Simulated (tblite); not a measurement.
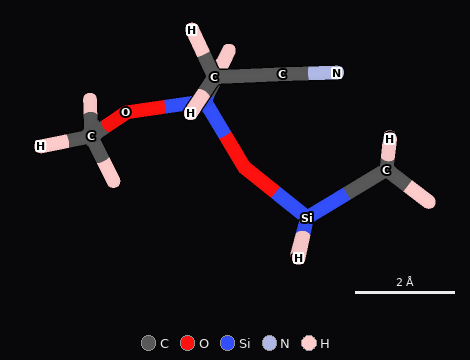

**Figure 1.** The structure as given in the input (stick view, seen at a tilt).

**C₄H₁₁NO₂Si₂: frequency calculation**

System: C₄H₁₁NO₂Si₂.
Method: GFN2-xTB harmonic vibrations, gas phase (tblite 0.8.0).

It belongs to a series of runs on one base structure; here: H on C replaced by CN.

### Input
```
{"job": {"kind": "ir", "xc": "GFN2-xTB", "basis": "xTB"}, "charge": 0, "multiplicity": 1}
C     -2.467359    -2.240758     0.301795
O     -2.243990    -0.927387    -0.125049
Si    -0.843793    -0.274616    -0.600594
C     -1.336082     1.554135    -0.827820
C     -0.169401     2.331168    -1.065886
N      0.793274     2.923757    -1.251279
O      0.289278    -0.439103     0.532163
Si     1.680218    -0.076995     1.323122
C      2.976661     0.559288     0.103125
H     -2.392348    -2.931270    -0.540614
H     -3.471664    -2.290933     0.722693
H     -1.736040    -2.529541     1.058290
H     -0.312519    -0.874538    -1.821925
H     -2.015656     1.666120    -1.671464
H     -1.834426     1.930305     0.066654
H      1.313123     0.917776     2.332331
H      2.033314    -1.367540     1.921569
H      3.918331     0.772176     0.599669
H      3.174234    -0.166466    -0.682221
H      2.639696     1.475102    -0.377595
```

The first line tells a small driver script what to run in tblite; the rest is the geometry in Å.

Hardware: 1 CPU thread, shared host.

Launch command:
```bash
OMP_NUM_THREADS=1 python <driver script> task.json out
```

### Log
```
mode    cm-1     km/mol
  1      31.2      2.47
  2      40.5      3.22
  3      50.0      2.60
  4      66.5      2.38
  5      90.6      5.22
  6      95.9      1.00
  7      97.0      2.34
  8     146.6      0.98
  9     150.4      1.67
 10     196.7      3.79
 11     219.5     10.10
 12     275.7     36.41
 13     303.3     33.91
 14     375.1      2.18
 15     467.3     11.96
 16     467.4     41.54
 17     547.0     12.34
 18     620.5     25.09
 19     669.7    100.56
 20     704.2    101.98
 21     709.4    108.49
 22     739.7     57.91
 23     759.9    186.65
 24     767.1     67.61
 25     788.5    355.60
 26     799.8    140.02
 27     828.9    113.90
 28     855.4    163.07
 29    1024.0     10.28
 30    1065.5     38.31
 31    1075.4    645.17
 32    1130.4      1.26
 33    1133.4    126.55
 34    1157.1    204.37
 35    1180.0     71.20
 36    1374.4     22.22
 37    1406.1     11.97
 38    1410.9      0.84
 39    1474.1      1.98
 40    1475.8      4.16
 41    1477.5      0.61
 42    1485.5      2.58
 43    2218.3    401.08
 44    2242.9    166.72
 45    2281.9    268.52
 46    2399.9    288.07
 47    2960.5     37.97
 48    2975.0     36.54
 49    2977.7      9.23
 50    2993.9     26.28
 51    2998.9     10.60
 52    3027.0     22.97
 53    3029.2      4.54
 54    3050.7     26.99
```

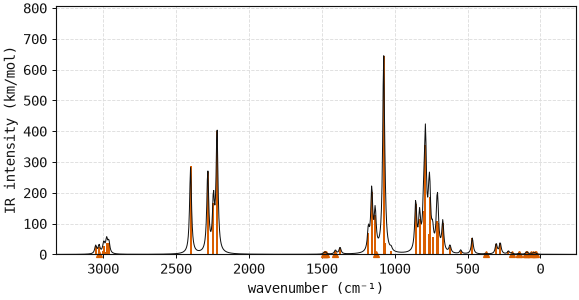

**Figure 2.** Harmonic infrared spectrum, unscaled: sticks (degenerate modes added up, dark ones marked on the axis) with a Lorentzian envelope of 16 cm⁻¹ full width, scaled to the tallest stick. 54 modes from 31 to 3051 cm⁻¹, none imaginary. The strongest line is at 1075 cm⁻¹ (645 km/mol).

### Results in brief

```tsv
quantity	value
outcome	converged
total energy	−783.7518 eV
zero-point energy	89.9050 kcal/mol
wall time	1.1 s
peak memory	0.18 GiB
```

Hardware used: one thread of Arm Neoverse V1. The machine was shared with other jobs.
